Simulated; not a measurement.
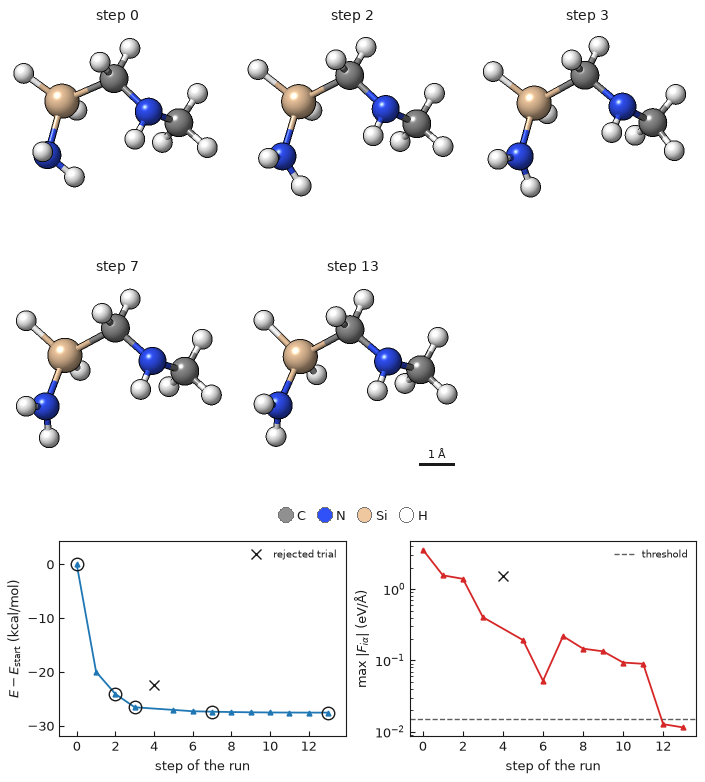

Frames of a relaxation of C$_{2}$H$_{10}$N$_{2}$Si, marked on the history of the run. Style: ball-and-stick. Shown face on.

The run was meant to prepare an end point of a later path (inversion) calculation, from a guessed geometry; whether the relaxed structure still is that end point isn't judged here.

Theory: RKS CAM-B3LYP/6-31G. Set-up: no spin polarisation; force threshold 0.015 eV/Å; at most 40 steps.

Describe the path.

An H atom moves most after the best rigid fit: 1.00 Å. By element the largest moves are H 1.00 Å, N 0.27 Å, C 0.23 Å, Si 0.16 Å. Near-neighbour distances that change, for instance: H–Si 1.369 → 1.509 Å, C–H 1.173 → 1.093 Å, C–Si 1.872 → 1.925 Å, N–Si 1.718 → 1.766 Å. Bond angles that change, for instance: Si–N–H 106.4° → 123.6°, Si–N–H 109.9° → 121.8°, H–N–H 105.9° → 114.0°. Over 12 accepted moves (13 points after the start) the energy falls by 27.5 kcal/mol. Largest force component: 3.6 eV/Å at the start, 0.011 eV/Å at the end. The line search rejected the trial step at point 4 of the run, counted from 0. The run took 3.2 min on 1 thread of AMD EPYC (Zen 3) (shared host), peak memory 0.21 GiB. From step 0 to 2: an H atom moves most (0.35 Å), energy −24.1 kcal/mol. From step 2 to 3: H atoms move most (0.20 Å), energy −2.46 kcal/mol. From step 3 to 7: an H atom moves most (0.32 Å), energy −0.83 kcal/mol. From step 7 to 13: an H atom moves most (0.24 Å), energy −0.17 kcal/mol.

```
step  E − E(0), kcal/mol  largest force component, eV/Å      note
   0                0.00                         3.5943          
   1              -19.94                         1.5687          
   2              -24.06                         1.4001          
   3              -26.53                         0.4050          
   4              -22.40                         1.5211  rejected
   5              -27.02                         0.1934          
   6              -27.26                         0.0519          
   7              -27.35                         0.2193          
   8              -27.41                         0.1466          
   9              -27.46                         0.1344          
  10              -27.50                         0.0936          
  11              -27.51                         0.0898          
  12              -27.52                         0.0128          
  13              -27.52                         0.0115
```
